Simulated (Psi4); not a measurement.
Run report: AlNH3OF, property calculation

- system: AlNH3OF
- method: B3LYP/def2-SVP, RKS (Psi4 1.11)

The geometry comes from this level: PBE0-D4/def2-TZVP.

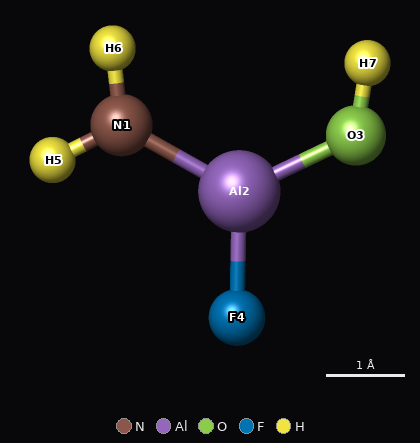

**Figure 1.** The structure as given in the input (ball-and-stick view, seen on its broad side; atoms are numbered from 1 in the order of the input). Sticks mark near contacts. Bond lengths as drawn: Al–F 1.64 Å, Al–N 1.76 Å, Al–O 1.69 Å, H–N 1.01 Å and H–O 0.95 Å.

Input file (calc.inp)
```
memory 1600 mb

molecule {
  0 1
  N     -0.569800     0.926800    -0.530800
  Al    -0.133300    -0.630000     0.151800
  O      1.368400    -1.004200     0.819000
  F     -1.265600    -1.822100     0.146500
  H     -1.473200     1.130200    -0.925100
  H      0.029600     1.732300    -0.586700
  H      2.105200    -0.401000     0.879500
  units angstrom
  symmetry c1
}

set reference rks
set puream true
set scf_type pk
set dft_radial_points 99
set dft_spherical_points 590

e, wfn = energy("b3lyp/def2-SVP", return_wfn=True)
oeprop(wfn, "DIPOLE", "QUADRUPOLE", "MULLIKEN_CHARGES", "LOWDIN_CHARGES")
print_variables()
```

Run as:
```bash
psi4 calc.inp calc.out -n 1
```

What the program printed
```
Psi4 1.11 release

   => Loading Basis Set <=

    Name: DEF2-SVP
    Role: ORBITAL
    Keyword: BASIS

         ---------------------------------------------------------
                                   SCF
                              RKS Reference
                        1 Threads,   1525 MiB Core
         ---------------------------------------------------------

  ==> Geometry <==

    Molecular point group: c1
    Full point group: C1

    Geometry (in Angstrom), charge = 0, multiplicity = 1:

       Center              X                  Y                   Z               Mass
    ------------   -----------------  -----------------  -----------------  -----------------
         N           -0.404413682865     1.587783717445    -0.681541865589    14.003074004430
         AL           0.032086317135     0.030983717445     0.001058134411    26.981538530000
         O            1.533786317135    -0.343216282555     0.668258134411    15.994914619570
         F           -1.100213682865    -1.161116282555    -0.004241865589    18.998403162730
         H           -1.307813682865     1.791183717445    -1.075841865589     1.007825032230
         H            0.194986317135     2.393283717445    -0.737441865589     1.007825032230
         H            2.270586317135     0.259983717445     0.728758134411     1.007825032230

  Running in c1 symmetry.

  Rotational constants: A =      0.22055  B =      0.20745  C =      0.10690 [cm^-1]
  Rotational constants: A =   6611.77725  B =   6219.08891  C =   3204.71204 [MHz]
  Nuclear repulsion =  160.681135521526329

  Charge       = 0
  Multiplicity = 1
  Electrons    = 40
  Nalpha       = 20
  Nbeta        = 20

  ==> Algorithm <==

  SCF Algorithm Type is PK.
  DIIS enabled.
  MOM disabled.
  Fractional occupation disabled.
  Guess Type is SAD.
  Energy threshold   = 1.00e-06
  Density threshold  = 1.00e-06
  Integral threshold = 1.00e-12

  ==> Primary Basis <==

  Basis Set: DEF2-SVP
    Blend: DEF2-SVP
    Number of shells: 35
    Number of basis functions: 75
    Number of Cartesian functions: 79
    Spherical Harmonics?: true
    Max angular momentum: 2

  ==> DFT Potential <==

   => LibXC <=

    Version 7.1.2

   => Composite Functional: B3LYP <=

    B3LYP Hyb-GGA Exchange-Correlation Functional

    Deriv               =              1
    GGA                 =           TRUE
    Meta                =          FALSE

    Exchange Hybrid     =           TRUE
    MP2 Hybrid          =          FALSE

   => Exchange Functionals <=

    0.0800   Slater exchange
    0.7200         Becke 88

   => Exact (HF) Exchange <=

    0.2000               HF

   => Correlation Functionals <=

    0.1900   Vosko, Wilk & Nusair (VWN5_RPA)
    0.8100   Lee, Yang & Parr

   => LibXC Density Thresholds  <==

    XC_HYB_GGA_XC_B3LYP:  1.00E-15

   => Molecular Quadrature <=

    Radial Scheme          =       TREUTLER
    Pruning Scheme         =           NONE
    Nuclear Scheme         =       TREUTLER

    Blocking Scheme        =         OCTREE
    BS radius alpha        =              1
    Pruning alpha          =              1
    Radial Points          =             99
    Spherical Points       =            590
    Total Points           =         391255
    Total Blocks           =           2824
    Max Points             =            256
    Max Functions          =             73
    Weights Tolerance      =       1.00E-15

  ==> Integral Setup <==

  Using in-core PK algorithm.
   Calculation information:
      Number of atoms:                   7
      Number of AO shells:              35
      Number of primitives:             69
      Number of atomic orbitals:        79
      Number of basis functions:        75

      Integral cutoff                 1.00e-12
      Number of threads:                 1

  Performing in-core PK
  Using 8125350 doubles for integral storage.
  We computed 178248 shell quartets total.
  Whereas there are 198765 unique shell quartets.

  ==> DiskJK: Disk-Based J/K Matrices <==

    J tasked:                  Yes
    K tasked:                  Yes
    wK tasked:                  No
    Memory [MiB]:              522
    Schwarz Cutoff:          1E-12

  Cached 100.0% of DFT collocation blocks in 0.607 [GiB].

  Minimum eigenvalue in the overlap matrix is 2.2521989873E-02.
  Reciprocal condition number of the overlap matrix is 4.8410823641E-03.
    Using symmetric orthogonalization.

  ==> Pre-Iterations <==

  SCF Guess: Superposition of Atomic Densities via on-the-fly atomic UHF (no occupation information).

   -------------------------
    Irrep   Nso     Nmo
   -------------------------
     A         75      75
   -------------------------
    Total      75      75
   -------------------------

  ==> Iterations <==

                        Total Energy        Delta E     RMS |[F,P]|

   @RKS iter SAD:  -473.11471087955471   -4.73115e+02   0.00000e+00
   @RKS iter   1:  -473.46050701198686   -3.45796e-01   1.53010e-02 ADIIS/DIIS
   @RKS iter   2:  -472.70247180862378    7.58035e-01   2.26657e-02 ADIIS/DIIS
   @RKS iter   3:  -473.97793969977238   -1.27547e+00   1.18067e-03 ADIIS/DIIS
   @RKS iter   4:  -473.97933302302857   -1.39332e-03   9.92140e-04 ADIIS/DIIS
   @RKS iter   5:  -473.98116415173752   -1.83113e-03   1.85251e-04 ADIIS/DIIS
   @RKS iter   6:  -473.98124429317789   -8.01414e-05   3.28974e-05 DIIS
   @RKS iter   7:  -473.98124525041970   -9.57242e-07   2.29712e-05 DIIS
   @RKS iter   8:  -473.98124648235881   -1.23194e-06   1.47308e-06 DIIS
   @RKS iter   9:  -473.98124648684626   -4.48745e-09   1.08636e-07 DIIS
  Energy and wave function converged.

  ==> Post-Iterations <==

   Electrons on quadrature grid:
      Ntotal   =   40.0000002985 ; deviation = 2.985e-07

    Orbital Energies [Eh]
    ---------------------

    Doubly Occupied:

       1A    -56.031961     2A    -24.630056     3A    -19.113877
       4A    -14.299919     5A     -4.136117     6A     -2.695106
       7A     -2.691189     8A     -2.689521     9A     -1.101528
      10A     -0.955119    11A     -0.817740    12A     -0.504209
      13A     -0.481420    14A     -0.439867    15A     -0.407621
      16A     -0.388277    17A     -0.376869    18A     -0.330888
      19A     -0.320097    20A     -0.261627

    Virtual:

      21A     -0.015816    22A      0.038493    23A      0.072006
      24A      0.078737    25A      0.121343    26A      0.133649
      27A      0.174184    28A      0.213691    29A      0.315712
      30A      0.395567    31A      0.408416    32A      0.508567
      33A      0.516008    34A      0.587500    35A      0.643731
      36A      0.653046    37A      0.675760    38A      0.744765
      39A      0.789891    40A      0.838692    41A      0.870219
      42A      0.949042    43A      0.979674    44A      1.002427
      45A      1.089371    46A      1.162075    47A      1.271031
      48A      1.275807    49A      1.296536    50A      1.331412
      51A      1.408816    52A      1.488288    53A      1.634292
      54A      1.710379    55A      1.760669    56A      1.809922
      57A      1.920958    58A      2.151505    59A      2.220813
      60A      2.256069    61A      2.485306    62A      2.588452
      63A      2.706531    64A      2.763572    65A      2.855476
      66A      2.977279    67A      3.088660    68A      3.100715
      69A      3.115929    70A      3.165130    71A      3.182305
      72A      3.258984    73A      3.312660    74A      3.536732
      75A      3.705770

    Final Occupation by Irrep:
              A
    DOCC [    20 ]
    NA   [    20 ]
    NB   [    20 ]

  @RKS Final Energy:  -473.98124648684626

   => Energetics <=

    Nuclear Repulsion Energy =            160.6811355215263291
    One-Electron Energy =                -977.4173810306413088
    Two-Electron Energy =                 379.8619220535403542
    DFT Exchange-Correlation Energy =     -37.1069230312716769
    Empirical Dispersion Energy =           0.0000000000000000
    VV10 Nonlocal Energy =                  0.0000000000000000
    Total Energy =                       -473.9812464868462598

Computation Completed

Properties will be evaluated at   0.000000,   0.000000,   0.000000 [a0]

Properties computed using the SCF density matrix

 Multipole Moments:

 ------------------------------------------------------------------------------------
     Multipole            Electronic (a.u.)      Nuclear  (a.u.)        Total (a.u.)
 ------------------------------------------------------------------------------------

 L = 1.  Multiply by 2.5417464519 to convert [e a0] to [Debye]
 Dipole X            :         -1.6339964            2.1020419            0.4680455
 Dipole Y            :         -3.9427528            5.2268855            1.2841327
 Dipole Z            :          0.7425802           -1.0084989           -0.2659187
 Magnitude           :                                                    1.3923994

 ------------------------------------------------------------------------------------

	total time  =          6 seconds =       0.10 minutes

Properties will be evaluated at   0.000000,   0.000000,   0.000000 [a0]
OEProp: No title given, name of density matrix used for the following properties is 'SCF density'

 Multipole Moments:

 ------------------------------------------------------------------------------------
     Multipole            Electronic (a.u.)      Nuclear  (a.u.)        Total (a.u.)
 ------------------------------------------------------------------------------------

 L = 1.  Multiply by 2.5417464519 to convert [e a0] to [Debye]
 Dipole X            :         -1.6339964            2.1020419            0.4680455
 Dipole Y            :         -3.9427528            5.2268855            1.2841327
 Dipole Z            :          0.7425802           -1.0084989           -0.2659187
 Magnitude           :                                                    1.3923994

 L = 2.  Multiply by 1.3450342976 to convert [e a0^2] to [Debye ang]
 Quadrupole XX       :       -154.2799449          134.9020823          -19.3778626
 Quadrupole XY       :         -5.0330577            5.4224224            0.3893648
 Quadrupole XZ       :        -46.6292140           46.7433007            0.1140868
 Quadrupole YY       :       -162.5649458          141.9131019          -20.6518439
 Quadrupole YZ       :         46.2870885          -45.9509017            0.3361868
 Quadrupole ZZ       :        -52.4838540           32.3415908          -20.1422632
 Traceless XX        :        -31.1703633           31.8498239            0.6794606
 Traceless YY        :        -39.4553643           38.8608436           -0.5945207
 Traceless ZZ        :         70.6257276          -70.7106675           -0.0849399

 ------------------------------------------------------------------------------------
  Mulliken Charges: (a.u.)
   Center  Symbol    Alpha    Beta     Spin     Total
       1     N     3.71613  3.71613  0.00000 -0.43225
       2    AL     6.06040  6.06040  0.00000  0.87921
       3     O     4.22733  4.22733  0.00000 -0.45466
       4     F     4.70231  4.70231  0.00000 -0.40462
       5     H     0.43967  0.43967  0.00000  0.12066
       6     H     0.44388  0.44388  0.00000  0.11223
       7     H     0.41029  0.41029  0.00000  0.17943

   Total alpha = 20.00000, Total beta = 20.00000, Total charge = -0.00000

  Lowdin Charges: (a.u.)
   Center  Symbol    Alpha    Beta     Spin     Total
       1     N     3.61544  3.61544  0.00000 -0.23089
       2    AL     6.27038  6.27038  0.00000  0.45924
       3     O     4.11051  4.11051  0.00000 -0.22103
       4     F     4.61092  4.61092  0.00000 -0.22185
       5     H     0.46543  0.46543  0.00000  0.06913
       6     H     0.46807  0.46807  0.00000  0.06385
       7     H     0.45923  0.45923  0.00000  0.08154

  Total alpha = 20.00000, Total beta = 20.00000, Total charge = -0.00000

  Variable Map:
  ----------------------------------------------------------------------------
  "CURRENT ENERGY"              =>    -473.981246486846
  "CURRENT REFERENCE ENERGY"    =>    -473.981246486846
  "DD SOLVATION ENERGY"         =>       0.000000000000
  "DFT FUNCTIONAL TOTAL ENERGY" =>    -473.981246486846
  "DFT TOTAL ENERGY"            =>    -473.981246486846
  "DFT VV10 ENERGY"             =>       0.000000000000
  "DFT XC ENERGY"               =>     -37.106923031272
  "GRID ELECTRONS ALPHA"        =>      20.000000149266
  "GRID ELECTRONS BETA"         =>      20.000000149266
  "GRID ELECTRONS TOTAL"        =>      40.000000298531
  "NUCLEAR REPULSION ENERGY"    =>     160.681135521526
  "ONE-ELECTRON ENERGY"         =>    -977.417381030641
  "PCM POLARIZATION ENERGY"     =>       0.000000000000
  "PE ENERGY"                   =>       0.000000000000
  "SCF ITERATION ENERGY"        =>    -473.981246486846
  "SCF ITERATIONS"              =>       9.000000000000
  "SCF TOTAL ENERGY"            =>    -473.981246486846
  "TWO-ELECTRON ENERGY"         =>     379.861922053540
  "XC GRID RADIAL POINTS"       =>      99.000000000000
  "XC GRID SPHERICAL POINTS"    =>     590.000000000000
  "XC GRID TOTAL POINTS"        =>  391255.000000000000

  Array Variable Map:
  ----------------------------------------------------------------------------
  "CURRENT DIPOLE"              =>       0.468045505454 ... -0.265918722834 1 by 3
  "DIPOLE"                      =>       0.468045505454 ... -0.265918722834 1 by 3
  "QUADRUPOLE"                  =>     -19.377862636874 ... -20.142263154921 1 by 6
  "SCF DIPOLE"                  =>       0.468045505454 ... -0.265918722834 1 by 3
  "SCF TOTAL ENERGIES"          =>    -473.114710879555 ... -473.981246486846 1 by 10

    Psi4 run time: 0:00:05.68
```

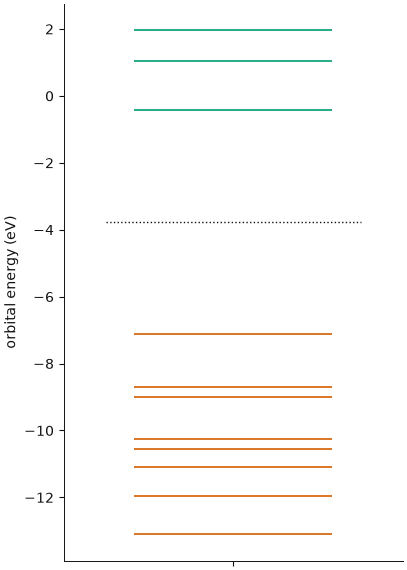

**Figure 2.** Orbital energies near the frontier; the dotted line parts filled from empty levels, and levels within 0.02 eV of each other stand side by side. Highest filled −7.12 eV, lowest empty −0.43 eV, 6.69 eV apart.

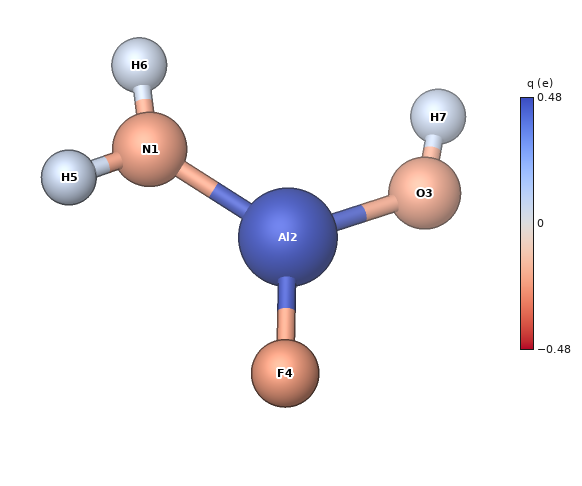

**Figure 3.** Löwdin charges, as the colour of each atom (ball-and-stick view, seen at an oblique angle; atoms are numbered from 1 in the order of the input). By element: N −0.23, Al +0.46, O −0.22, F −0.22 and H +0.06 to +0.08 e.

Summary

- outcome: converged
- total energy: −473.981246 hartree
- basis functions: 75
- HOMO: −7.12 eV
- LUMO: −0.43 eV
- dipole moment: 3.54 D
- hardware: 1 thread of Intel Xeon (Granite Rapids), 12 GiB of memory available, shared host
- wall time: 6.6 s
- peak memory: 0.92 GiB
